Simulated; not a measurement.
# 3-layer 1T-PbCl2 (AA) in a perpendicular field

What dipole does a perpendicular field induce in the 3-layer 1T-PbCl2 (AA), and does the gap follow? A positive field points along +c.

Main program and level: unnamed code; plane-wave DFT, PBE-D3(BJ), built-in PAW.

## Step 1: The structure

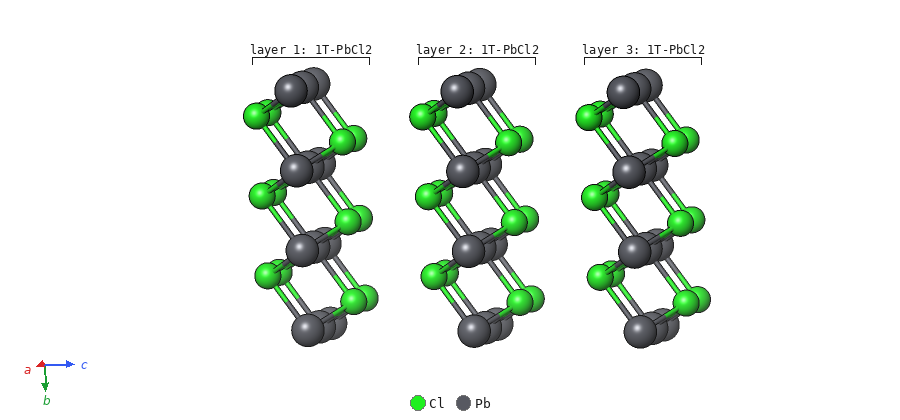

The cell as given, from the side, with the c axis across the page (chlorine green, lead dark grey). 2×3×1 cells are drawn. Some periodic images of atoms are drawn too.

The cell holds 9 atoms: 6 Cl and 3 Pb. Cell: a = 3.375 Å, b = 3.375 Å, c = 60.783 Å, α = 90.0°, β = 90.0°, γ = 120.0°. Regions: layer 1: 1T-PbCl2, 3 atoms (2 Cl and 1 Pb); layer 2: 1T-PbCl2, 3 atoms (2 Cl and 1 Pb); layer 3: 1T-PbCl2, 3 atoms (2 Cl and 1 Pb). Vacuum lies along c.

Structure file:

```cif
data_structure
_symmetry_space_group_name_H-M 'P 1'
_symmetry_Int_Tables_number 1
_cell_length_a 3.3746
_cell_length_b 3.3746
_cell_length_c 60.7829
_cell_angle_alpha 90.000
_cell_angle_beta 90.000
_cell_angle_gamma 120.000
_cell_volume 599.47
loop_
_atom_site_label
_atom_site_type_symbol
_atom_site_fract_x
_atom_site_fract_y
_atom_site_fract_z
_atom_site_occupancy
Cl1 Cl 0.66667 0.33333 0.37757 1
Pb2 Pb 0.00000 0.00000 0.40138 1
Cl3 Cl 0.33333 0.66667 0.42519 1
Cl4 Cl 0.66667 0.33333 0.47619 1
Pb5 Pb 0.00000 0.00000 0.50000 1
Cl6 Cl 0.33333 0.66667 0.52381 1
Cl7 Cl 0.66667 0.33333 0.57481 1
Pb8 Pb 0.00000 0.00000 0.59862 1
Cl9 Cl 0.33333 0.66667 0.62243 1
```

## Step 2: Relaxation

The starting cell is a guess, so the in-plane lattice and the atoms are relaxed first, with the slab cut off from its images along the normal.

Input file input.yaml:

```yaml
crystal:
  lattice:
    - [3.374642, 0.0, 0.0]
    - [-1.687321, 2.9225257007, 0.0]
    - [0.0, 0.0, 60.7829338633]
  atoms:
    - { symbol: Cl, position: [0.6666666667, 0.3333333333, 0.3775730874] }
    - { symbol: Pb, position: [0.0, 0.0, 0.4013816723] }
    - { symbol: Cl, position: [0.3333333333, 0.6666666667, 0.4251902573] }
    - { symbol: Cl, position: [0.6666666667, 0.3333333333, 0.4761914151] }
    - { symbol: Pb, position: [0.0, 0.0, 0.5] }
    - { symbol: Cl, position: [0.3333333333, 0.6666666667, 0.5238085849] }
    - { symbol: Cl, position: [0.6666666667, 0.3333333333, 0.5748097427] }
    - { symbol: Pb, position: [0.0, 0.0, 0.5986183277] }
    - { symbol: Cl, position: [0.3333333333, 0.6666666667, 0.6224269126] }
  periodic: [true, true, false]
kpoints:
  mp_grid: { grid: [12, 12, 1] }
hamiltonian:
  xc: pbe
  dispersion: d3bj
scf:
  occupations: { method: fermi_dirac, width: 0.05 }
  convergence: { dr2_threshold: 1.0e-09 }
relax:
  f_tol: 0.004
  max_steps: 90
  cell: {}
output:
  write_potential: true
  write_density: true
  volumetric_format: npy
```

Launch:

```
$ dft run input.yaml --threads 4 --pin off --max-ram 6144MiB --backend cpu --events-out ev --progress --plain --runs-dir out
```

Numbers of over 12 decimals in the logs are rounded to 6 here.

Log:

```text
Warning: relax.cell: scf.convergence.dr2_threshold = 1e-9 eV is looser than the 1.45358133921e-10 eV advised for a relaxation that steers and ends on the stress (1e-10 eV for each atom of the cell: 9, times the square of relax.cell.stress_2d_tol = 0.05 N/m over 24.9 Å (the atoms' height at the walk's start and 5 Å past either face), 2.009e-2 GPa, over a crystal's default 0.05). What an SCF threshold leaves in a stress goes as its square root, and in the free energy as the threshold itself, and one threshold admits the most on a small cell: [figures from the program's tests cut] Set scf.convergence.dr2_threshold to 1.45358133921e-10 eV or tighter. [rest of the remark cut]
Engine: dft, x86_64-unknown-linux-gnu
Pseudopotentials: kind: paw
Pseudopotential: Cl, paw, valence charge 7, recommended cutoff 420 eV (normal), Cl.paw
Pseudopotential: Pb, paw, valence charge 14, recommended cutoff 420 eV (normal), Pb.paw
Functional definition: PBE
  parameter kappa = 0.804
  parameter beta = 0.066725
  exchange = pbe_x(kappa = kappa, mu = beta*pi^2/3)
  correlation = pbe_c(beta = beta)
Crystal: 9 atoms, lattice volume = 599.470 Å³
Basis set: ecut = 420 eV, 11807 PW (Γ), exchange–correlation on 48×48×864 points (8 copies of the dense FFT grid, shifted against one another)
Bands: 51, of which v1, the nominal top of the filled ones, is band 42 counted from 1 (41 counted from 0)
Symmetry: 12 space group operations
Space group: P-3m1 (ITA 164), of the structure as read, at distance tolerance 8.4e-5 Å
k-points: 19 of 144
Non-local potential: Cl, projectors of the file, l = 0: 2, l = 1: 2, l = 2: 2
Non-local potential: Pb, projectors of the file, l = 0: 2, l = 1: 2, l = 2: 2, l = 3: 2
PAW form: soft (Blöchl's): semilocal exchange-correlation on the pseudo side does not see the compensation charge
PAW one-centre angular grid: Cl, 110 points (default); XC on 64 Gauss nodes
PAW one-centre angular grid: Pb, 590 points (default); XC on 64 Gauss nodes
Initial density: superposition of atomic densities (neutral atoms: chi_scale 0, normalization atom), corrected by the library's trained network
Initial wavefunctions: pseudopotential atomic-orbital guess
Functional: x = pbe(κ = 0.804, μ = 0.219515), c = pbe(β = 0.066725)
SCF iter   1: F=—  HF=-42191.916180 eV  |F-HF|=—  |Δ(HF+E_count)|=         —  Δρ=3.10e-3  dr2=9.19e-2  ethr=1.77e-3  ⟨swp⟩=22.1  Hψ=9103  notcnv=0  defer=7
preconditioner: auto → Resta (q_TF=auto, 1.966 Å⁻¹)  ε∞=1.8  [insulator: Δε(μ)=1.815 eV  Ē_g=15.677 eV  σ=0.050 eV  W_gap=1.00  n_scr=38 (ndim 8)  ℏωp=13.9 eV  f_vac=0.698  D(μ)=0.00/eV (n_scr^D=0)  ε∞_Penn≈1.8  vacuum switching on, ρ_ref=1.8e-2 e/Å³]
SCF iter   2: F=—  HF=-42191.893872 eV  |F-HF|=—  |Δ(HF+E_count)|=   2.23e-2  Δρ=2.10e-3  dr2=4.55e-2  ethr=1.09e-4  ⟨swp⟩=5.3  Hψ=3097  notcnv=0  defer=56
SCF iter   3: F=—  HF=-42191.895775 eV  |F-HF|=—  |Δ(HF+E_count)|=   1.90e-3  Δρ=1.40e-3  dr2=4.42e-2  ethr=5.42e-5  ⟨swp⟩=4.1  Hψ=1971  notcnv=0  defer=56
SCF iter   4: F=—  HF=-42191.891496 eV  |F-HF|=—  |Δ(HF+E_count)|=   4.28e-3  Δρ=5.59e-4  dr2=2.32e-3  ethr=5.27e-5  ⟨swp⟩=4.2  Hψ=1802  notcnv=0  defer=55
SCF iter   5: F=—  HF=-42191.891812 eV  |F-HF|=—  |Δ(HF+E_count)|=   3.16e-4  Δρ=1.47e-4  dr2=2.70e-4  ethr=2.77e-6  ⟨swp⟩=3.2  Hψ=2092  notcnv=0  defer=55
SCF iter   6: F=—  HF=-42191.891792 eV  |F-HF|=—  |Δ(HF+E_count)|=   2.00e-5  Δρ=3.82e-5  dr2=7.84e-6  ethr=3.21e-7  ⟨swp⟩=3.2  Hψ=2039  notcnv=0  defer=55
SCF iter   7: F=—  HF=-42191.891790 eV  |F-HF|=—  |Δ(HF+E_count)|=   2.04e-6  Δρ=1.24e-5  dr2=7.36e-7  ethr=9.33e-9  ⟨swp⟩=3.5  Hψ=2452  notcnv=0  defer=55
SCF iter   8: F=—  HF=-42191.891808 eV  |F-HF|=—  |Δ(HF+E_count)|=   1.81e-5  Δρ=2.88e-6  dr2=1.11e-7  ethr=8.76e-10  ⟨swp⟩=3.6  Hψ=2205  notcnv=0  defer=55
SCF iter   9: F=—  HF=-42191.891808 eV  |F-HF|=—  |Δ(HF+E_count)|=   6.92e-8  Δρ=5.76e-7  dr2=2.88e-9  ethr=1.32e-10  ⟨swp⟩=3.5  Hψ=2266  notcnv=0  defer=54
SCF iter  10: F=-42191.891808 eV  HF=-42191.891808 eV  |F-HF|=2.04e-10  |Δ(HF+E_count)|=  3.71e-10  Δρ=1.97e-7  dr2=4.99e-10  ethr=1.19e-12  ⟨swp⟩=14.4  Hψ=9656  notcnv=0
SCF 1 converged in 10 iterations: F = -42191.891808 eV  dr2 = 4.99e-10
  greatest PAW one-centre occupation: 0.986 electrons in one spin orbital (limit 2), on the Pb atom at site 7 (counted from 0), in its partial waves of l = 2
relax step   1: F+E_penalty+E_count = -42191.89180813 eV  Δ(F+E_penalty+E_count) = +0.000e0 eV  max|allowed force component| = 7.411e0 eV/Å  Δτ_max = 0.0000 Å  P = +117.771 N/m  Ω = 599.470 Å³  fix = [c, alpha, beta]  reactions: c +0.000 N/m  (10 SCF iters, accepted)
Crystal: 9 atoms, lattice volume = 636.268 Å³
Basis set: ecut = 420 eV, 12377 PW (Γ), exchange–correlation on 48×48×864 points (8 copies of the dense FFT grid, shifted against one another)
Initial density: handed on by an earlier stage of this run
Initial wavefunctions: those handed on with the density
iter 1 solved again at ethr=7.03e-4 eV; its pass at ethr=3.10e-3 eV (dr2=5.90e-1 eV) is discarded
SCF iter   1: F=—  HF=-42201.447906 eV  |F-HF|=—  |Δ(HF+E_count)|=         —  Δρ=5.56e-3  dr2=5.90e-1  ethr=7.03e-4  ⟨swp⟩=2.9  Hψ=7630  notcnv=0
preconditioner: auto → Resta (q_TF=auto, 1.947 Å⁻¹)  ε∞=1.8  [insulator: Δε(μ)=2.229 eV  Ē_g=14.750 eV  σ=0.050 eV  W_gap=1.00  n_scr=36 (ndim 8)  ℏωp=13.5 eV  f_vac=0.694  D(μ)=0.00/eV (n_scr^D=0)  ε∞_Penn≈1.8  vacuum switching on, ρ_ref=1.6e-2 e/Å³]
SCF iter   2: F=—  HF=-42201.309488 eV  |F-HF|=—  |Δ(HF+E_count)|=   1.38e-1  Δρ=2.08e-3  dr2=3.26e-2  ethr=7.02e-4  ⟨swp⟩=4.2  Hψ=2060  notcnv=0  defer=8
SCF iter   3: F=—  HF=-42201.308362 eV  |F-HF|=—  |Δ(HF+E_count)|=   1.13e-3  Δρ=1.09e-3  dr2=7.16e-3  ethr=3.88e-5  ⟨swp⟩=3.5  Hψ=2271  notcnv=0  defer=22
SCF iter   4: F=—  HF=-42201.310965 eV  |F-HF|=—  |Δ(HF+E_count)|=   2.60e-3  Δρ=6.16e-4  dr2=1.23e-2  ethr=8.52e-6  ⟨swp⟩=3.8  Hψ=2429  notcnv=0  defer=21
SCF iter   5: F=—  HF=-42201.309912 eV  |F-HF|=—  |Δ(HF+E_count)|=   1.05e-3  Δρ=1.55e-4  dr2=1.62e-4  ethr=8.52e-6  ⟨swp⟩=2.8  Hψ=1625  notcnv=0  defer=21
SCF iter   6: F=—  HF=-42201.310026 eV  |F-HF|=—  |Δ(HF+E_count)|=   1.13e-4  Δρ=5.53e-5  dr2=1.96e-5  ethr=1.93e-7  ⟨swp⟩=3.3  Hψ=2311  notcnv=0  defer=21
SCF iter   7: F=—  HF=-42201.310029 eV  |F-HF|=—  |Δ(HF+E_count)|=   3.07e-6  Δρ=1.50e-5  dr2=1.68e-6  ethr=2.33e-8  ⟨swp⟩=3.3  Hψ=2291  notcnv=0  defer=21
SCF iter   8: F=—  HF=-42201.310043 eV  |F-HF|=—  |Δ(HF+E_count)|=   1.42e-5  Δρ=4.41e-6  dr2=1.02e-7  ethr=2.00e-9  ⟨swp⟩=3.2  Hψ=2328  notcnv=0  defer=22
[...]
relax step   9: F+E_penalty+E_count = -42208.03891373 eV  Δ(F+E_penalty+E_count) = -2.135e-1 eV  max|allowed force component| = 1.116e-3 eV/Å  Δτ_max = 0.0000 Å  P = +3.119 N/m  Ω = 907.491 Å³  fix = [c, alpha, beta]  reactions: c +0.000 N/m  stress off target by 3.12e0 N/m on what of the cell is left free  SCF on the basis re-selected at this cell (its energy is not comparable with the rows above)  (7 SCF iters)
relax step  10: F+E_penalty+E_count = -42208.12590397 eV  Δ(F+E_penalty+E_count) = -8.699e-2 eV  max|allowed force component| = 1.153e-2 eV/Å  Δτ_max = 0.1064 Å  P = +1.518 N/m  Ω = 943.822 Å³  energy of the carried Pulay correction = -7.321e-4 eV  fix = [c, alpha, beta]  reactions: c +0.000 N/m  (9 SCF iters, accepted)
relax step  11: F+E_penalty+E_count = -42208.16275102 eV  Δ(F+E_penalty+E_count) = -3.685e-2 eV  max|allowed force component| = 2.657e-2 eV/Å  Δτ_max = 0.1495 Å  P = -0.129 N/m  Ω = 985.536 Å³  energy of the carried Pulay correction = -1.702e-3 eV  fix = [c, alpha, beta]  reactions: c -0.000 N/m  (9 SCF iters, accepted)
relax step  12: F+E_penalty+E_count = -42208.16812276 eV  Δ(F+E_penalty+E_count) = -5.372e-3 eV  max|allowed force component| = 1.615e-2 eV/Å  Δτ_max = 0.1150 Å  P = -0.097 N/m  Ω = 991.734 Å³  energy of the carried Pulay correction = -1.858e-3 eV  fix = [c, alpha, beta]  reactions: c -0.000 N/m  (9 SCF iters, accepted)
relax step  13: F+E_penalty+E_count = -42208.17006678 eV  Δ(F+E_penalty+E_count) = -1.944e-3 eV  max|allowed force component| = 8.725e-3 eV/Å  Δτ_max = 0.1164 Å  P = +0.013 N/m  Ω = 994.962 Å³  energy of the carried Pulay correction = -1.941e-3 eV  fix = [c, alpha, beta]  reactions: c +0.000 N/m  (9 SCF iters, accepted)
relax step  14: F+E_penalty+E_count = -42208.17012110 eV  Δ(F+E_penalty+E_count) = -5.432e-5 eV  max|allowed force component| = 2.247e-3 eV/Å  Δτ_max = 0.0126 Å  P = +0.000 N/m  Ω = 994.455 Å³  energy of the carried Pulay correction = -1.928e-3 eV  fix = [c, alpha, beta]  reactions: c +0.000 N/m  (7 SCF iters, accepted)
iter 1 solved again at ethr=6.17e-8 eV; its pass at ethr=3.10e-3 eV (dr2=5.18e-5 eV) is discarded
SCF iter   1: F=—  HF=-42208.171231 eV  |F-HF|=—  |Δ(HF+E_count)|=         —  Δρ=5.08e-5  dr2=4.71e-6  ethr=6.17e-8  ⟨swp⟩=6.1  Hψ=10408  notcnv=0
preconditioner: auto → Resta (q_TF=auto, 1.807 Å⁻¹)  ε∞=1.7  [insulator: Δε(μ)=2.846 eV  Ē_g=13.360 eV  σ=0.050 eV  W_gap=1.00  n_scr=112 (ndim 8)  ℏωp=10.8 eV  f_vac=0.712  D(μ)=0.00/eV (n_scr^D=0)  ε∞_Penn≈1.7  vacuum switching on, ρ_ref=1.3e-2 e/Å³]
SCF iter   2: F=—  HF=-42208.171815 eV  |F-HF|=—  |Δ(HF+E_count)|=   5.84e-4  Δρ=2.43e-5  dr2=8.91e-7  ethr=5.61e-9  ⟨swp⟩=2.1  Hψ=1657  notcnv=0
SCF iter   3: F=—  HF=-42208.171885 eV  |F-HF|=—  |Δ(HF+E_count)|=   6.98e-5  Δρ=4.27e-6  dr2=5.23e-8  ethr=1.06e-9  ⟨swp⟩=2.8  Hψ=2165  notcnv=0
SCF iter   4: F=—  HF=-42208.171889 eV  |F-HF|=—  |Δ(HF+E_count)|=   4.66e-6  Δρ=8.51e-7  dr2=7.01e-9  ethr=6.22e-11  ⟨swp⟩=2.9  Hψ=1952  notcnv=0
SCF iter   5: F=-42208.171889 eV  HF=-42208.171889 eV  |F-HF|=7.25e-9  |Δ(HF+E_count)|=   1.75e-7  Δρ=1.70e-7  dr2=3.97e-10  ethr=1.19e-12  ⟨swp⟩=15.2  Hψ=8385  notcnv=0
SCF 15 converged in 5 iterations: F = -42208.171889 eV  dr2 = 3.97e-10
relax step  15: F+E_penalty+E_count = -42208.17188946 eV  Δ(F+E_penalty+E_count) = -1.768e-3 eV  max|allowed force component| = 2.233e-3 eV/Å  Δτ_max = 0.0000 Å  P = -0.003 N/m  Ω = 994.455 Å³  fix = [c, alpha, beta]  reactions: c -0.000 N/m  stress off target by 3.44e-3 N/m on what of the cell is left free  SCF on the basis re-selected at this cell (its energy is not comparable with the rows above)  (5 SCF iters)
basis re-selected at this cell: Δ(F+E_penalty+E_count) = -1.768e-3 eV, ΔP = -0.004 N/m vs the last step (what re-selecting the basis moved, of the pressure what is left beyond the Pulay correction that the steps carried, after the strain that the cell walked since its last selection, with what the two solves' SCF thresholds leave and, on support functions, any second-order correction that the steps lacked; it is no m [...]
WARN: The output density's exchange-correlation potential varies sharply where the density is thin. Do not read a vacuum level from v_tot or v_xc, or from such a field of the output density. On a cell that repeats whose density bears no net charge and no dipole along the vacuum's axis use v_es (v_loc + v_h of the components); under efield.dipole_correction with no amplitude use v_es + v_field, which holds any externa [...]
SCF converged after 5 iterations
Free energy (F): -42208.171889 eV
Harris-Foulkes:  -42208.171889 eV  (|F-HF|=7.25e-9)
Internal energy: -42208.171889 eV  (E = F + TS)
E sigma→0 (E₀):  -42208.171889 eV
Fermi energy:    -5.724884 eV
--- Per-component energies (eV) ---
  E_band       = -1329.670853
  E_kinetic    = 1821.813308
  E_local      = -382226.716728  (includes V_loc(G=0)·N_el)
  E_nonlocal   = 1220.995264
  E_hartree    = 189974.376346
  E_xc         = -1306.092401
  E_vxc        = -1129.352061  (∫ρ·V_xc dr)
  E_paw        = -35160.623560  (= ΣΔE_a)
  E_vpaw       = -965.158897  (= ΣTr[D̂ρ^β])
  E_aug_tail   = 0.000682  (compensation charges beyond the density's cutoff)
  E_ewald      = 183469.783839
  E_disp       = -1.708639  (pairwise vdW)
  E_smearing   = -0.000000  (= −TS)
  E_closure    = -0.000000  (closes the sum)
  Σ components = -42208.171889   (vs F -42208.171889, Δ=0.00e0)
--- Forces (eV/Å), atoms counted from 1 ---
  atom   1  Cl     0.00000000    -0.00000000    -0.00217728
  atom   2  Pb     0.00000000    -0.00000000     0.00223260
  atom   3  Cl     0.00000000     0.00000000     0.00021236
  atom   4  Cl     0.00000000    -0.00000000     0.00063915
  atom   5  Pb    -0.00000000     0.00000000     0.00000000
  atom   6  Cl     0.00000000     0.00000000    -0.00063915
  atom   7  Cl     0.00000000    -0.00000000    -0.00021236
  atom   8  Pb    -0.00000000     0.00000000    -0.00223260
  atom   9  Cl     0.00000000     0.00000000     0.00217728
  max |Σ_I F_I| component: 9.25e-18 eV/Å
--- 2D stress c σ (N/m, compression-positive) ---
       -0.003437      -0.000000      -0.000000
       -0.000000      -0.003437       0.000000
       -0.000000       0.000000      -0.000000
  P = ½ c Tr σ = -0.0034 N/m
--- Band table (eV; the first three rows and the last of 19) ---
  k-point 0: bands = [... 38 lower, -8.2327, -8.1321, -7.7476, -7.5364, -4.3438, -4.2333, -4.1128, -2.5565, ... 5 higher]
  k-point 1: bands = [... 38 lower, -8.1796, -7.9654, -7.7131, -7.5556, -4.1863, -4.0830, -3.9697, -2.6005, ... 5 higher]
  k-point 2: bands = [... 38 lower, -8.1282, -7.7053, -7.6470, -7.5646, -3.8474, -3.7390, -3.6237, -2.8121, ... 5 higher]
  k-point 18: bands = [... 38 lower, -8.2053, -7.5004, -7.3356, -7.1900, -2.3437, -2.3437, -2.2045, -2.2045, ... 5 higher]
--- Relaxed structure (13 steps of the walk, 13 accepted, 2 SCFs on fresh bases) ---
  F+E_penalty+E_count = -42208.17188946 eV   max|allowed force component| = 2.233e-3 eV/Å   (the final SCF, on the basis selected at the relaxed cell)
  cell:  # Å, volume = 994.4550 Å³
    - [4.346467, 0, 0]
    - [-2.173234, 3.764151, 0]
    - [0, 0, 60.7829338633]
  atoms:
    - { symbol: Cl, position: [0.666667, 0.333333, 0.381265] }
    - { symbol: Pb, position: [1.788285784193524e-18, 3.57657156838722e-18, 0.406028] }
    - { symbol: Cl, position: [0.333333, 0.666667, 0.430624] }
    - { symbol: Cl, position: [0.666667, 0.333333, 0.475431] }
    - { symbol: Pb, position: [0, 0, 0.5] }
    - { symbol: Cl, position: [0.333333, 0.666667, 0.524569] }
    - { symbol: Cl, position: [0.666667, 0.333333, 0.569376] }
    - { symbol: Pb, position: [-1.788285784193581e-18, -3.576571568387301e-18, 0.593972] }
    - { symbol: Cl, position: [0.333333, 0.666667, 0.618735] }
```

Elapsed: 2.1 min, on 4 threads of Intel Xeon Platinum 8488C (Sapphire Rapids), shared host; peak memory 2.2 GiB; 8.3 min of CPU time.

Step by step:

| step | energy less that of the first step (eV) | largest force component (eV/Å) | volume (Å³) |
| --- | --- | --- | --- |
| 1 | 0.0000 | 7.4112 | 599.47 |
| 2 | -9.4182 | 3.5225 | 636.27 |
| 3 | -13.3983 | 1.3618 | 697.74 |
| 4 | -14.9368 | 0.4988 | 762.17 |
| 5 | -15.6762 | 0.0867 | 829.47 |
| 6 | -15.9293 | 0.0519 | 898.85 |
| 7 | -15.9332 | 0.0283 | 907.82 |
| 8 | -15.9336 | 0.0004 | 907.49 |
| 9* | -16.1471 | 0.0011 | 907.49 |
| 10 | -16.2341 | 0.0115 | 943.82 |
| 11 | -16.2709 | 0.0266 | 985.54 |
| 12 | -16.2763 | 0.0162 | 991.73 |
| 13 | -16.2783 | 0.0087 | 994.96 |
| 14 | -16.2783 | 0.0022 | 994.45 |
| 15* | -16.2801 | 0.0022 | 994.45 |

Relaxation steps marked * repeat the geometry before them on a plane-wave basis chosen anew for their cell, so energy and pressure can jump there.

Forces are held to the 12 operations that the run works with; a distortion that breaks them can't arise in this run.

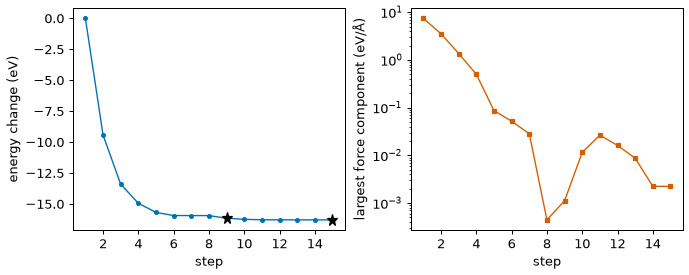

Energy and largest force along the relaxation. Stars mark steps on a basis chosen anew.

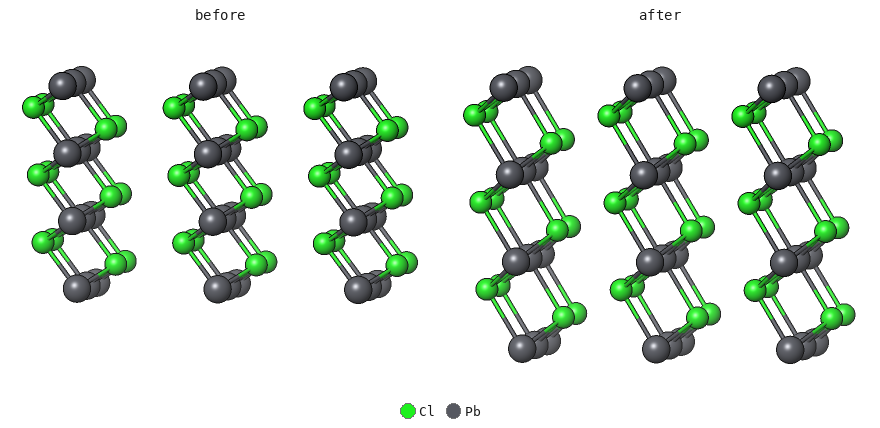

The structure before and after the relaxation, drawn at the same scale.

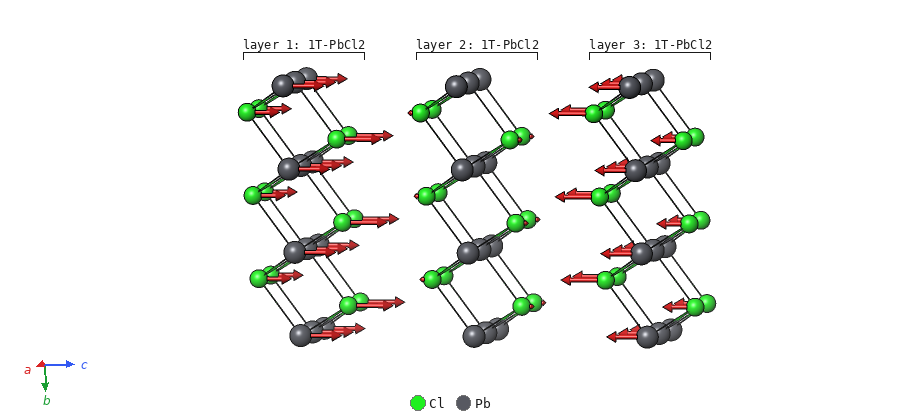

Displacements in the relaxation, exaggerated, measured against the changing cell; the longest in the cell stands for 0.33 Å. 2×3×1 cells are drawn. Some periodic images of atoms are drawn too.

| cell as run | before | after | change |
| --- | --- | --- | --- |
| a (Å) | 3.375 | 4.346 | +28.8 % |
| b (Å) | 3.375 | 4.346 | +28.8 % |

The atoms that moved most (Å, along periodic axes as changes of fractional coordinates times the final cell, across vacuum about the mean position):

| atom | dx | dy | dz | length |
| --- | --- | --- | --- | --- |
| Cl7 | 0.000 | 0.000 | -0.330 | 0.330 |
| Cl3 | 0.000 | 0.000 | 0.330 | 0.330 |
| Pb2 | 0.000 | 0.000 | 0.282 | 0.282 |
| Pb8 | 0.000 | 0.000 | -0.282 | 0.282 |
| Cl9 | 0.000 | 0.000 | -0.224 | 0.224 |
| Cl1 | 0.000 | 0.000 | 0.224 | 0.224 |
| Cl4 | 0.000 | 0.000 | -0.046 | 0.046 |
| Cl6 | 0.000 | 0.000 | 0.046 | 0.046 |

This step gave:

* gap on the k-mesh: 2.846 eV

The lattice constant a goes from 3.375 to 4.346 Å.

[end of part 1 of 3]

[Logs are printed without paths, hosts, clocks, repeated set-up lines and the standing remarks that a program may print on its own settings, such as how far it seeks lower states.]

[Hosts, paths, dates, database ids (printed as entryN), source tags and the programs' standing remarks are cut or masked in the printed files.]

[Maps of the electrostatic potential energy from the program leave out the sawtooth potential of an applied field or a dipole correction, so their vacuum need not be flat; planar profiles and work functions include it.]
